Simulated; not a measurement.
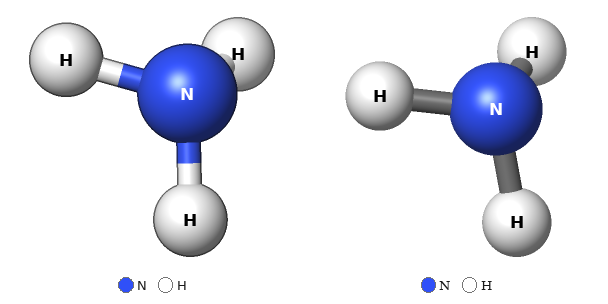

Two views of one molecule.

Question: Give the formula.

Answer: NH₃, 4 atoms: 1 nitrogen and 3 hydrogen.

Question: Count the bonded pairs by element.

Answer: 3 N–H. Sticks follow a distance rule.

Question: How many atoms are distinct by symmetry?

Answer: 2: 1 N, 3 H.

More results for the same structure follow; atom numbers are the same in all pictures, views and colours differ. The computed structure is the end point of a PBE0-D4/def2-TZVP optimisation.

## Charges

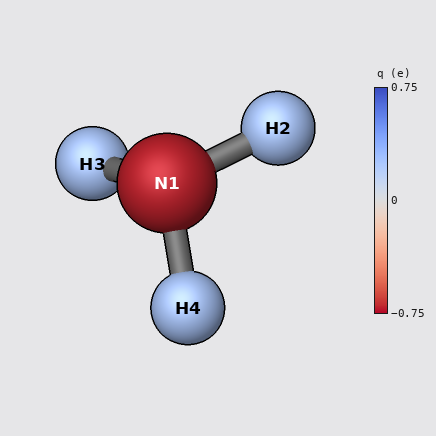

Atoms are coloured by their Mulliken charges. Properties computed with RKS PBE0-D4/def2-TZVP.

List the Mulliken charges.

```tsv
atom	value (e)
N1	−0.70
H2	0.23
H3	0.23
H4	0.23
```

## Vibrations

Harmonic vibrations computed with RKS PBE0-D4/def2-TZVP at a stationary point of the same level.

Question: List the wavenumbers.

Answer: 6 modes: 1031, 1670, 1670, 3502, 3631, 3631 cm⁻¹.

## Thermal motion

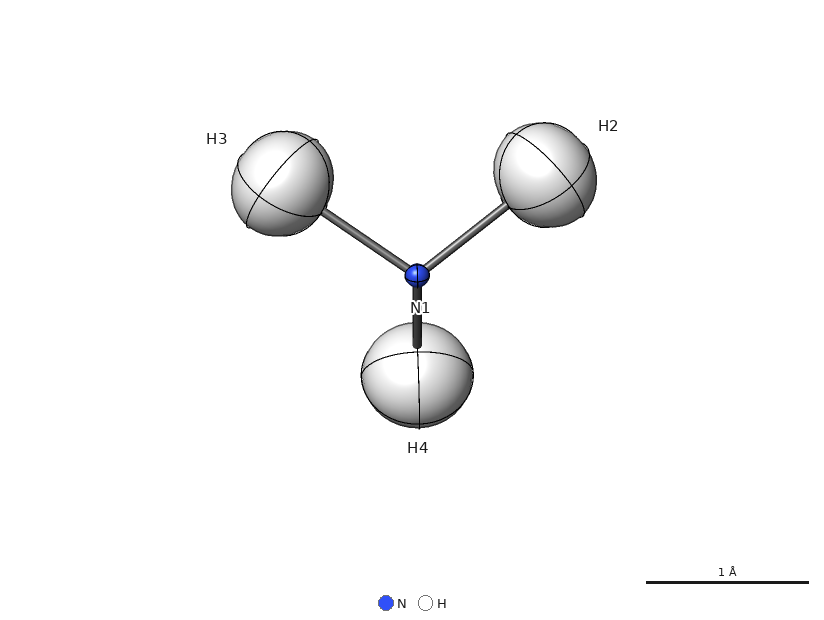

Displacement ellipsoids at the 50 % level, enlarged 3 times, from the internal vibrations of the free molecule (harmonic, no overall translation or rotation; no half-axis is drawn under 0.075 Å). Vibrations computed with RKS PBE0-D4/def2-TZVP. Temperature: 200 K.

Question: Which atom has the largest mean-square displacement?

Answer: H2, H3, H4, with U_eq = 0.0051 Å².

List U_eq and the three principal root-mean-square amplitudes for each kind of atom.

| atom | U_eq (Å²) | rms amplitudes (Å) |
| --- | --- | --- |
| N1 | 0.00011 | 0.008, 0.008, 0.014 |
| H2, H3, H4 | 0.0051 | 0.066, 0.073, 0.074 |

## Electronic properties

Method: RKS PBE0-D4/def2-TZVPP.

Question: What is the LUMO energy (Kohn–Sham orbital)?

Answer: 1.03 eV.

Question: Give the HOMO energy (Kohn–Sham orbital) at this level.

Answer: −7.58 eV.

Mulliken values depend strongly on the basis set and can even reverse the polarity of a bond.

Wall-clock times with 4 atoms in the input: PBE0-D4/def2-TZVPP, 0.2 s; PBE0-D4/def2-TZVP relaxation, 0.9 s; PBE0-D4/def2-TZVP vibrational analysis, 1.6 s. They ran on 4 threads of Arm Neoverse V1. Launch command: `dft run in.yaml --threads 4 --pin off --events-out ev --progress --plain --max-ram 9574MiB`. Each time covers all that its run computed. The hosts were shared with other jobs. The program was a development build.
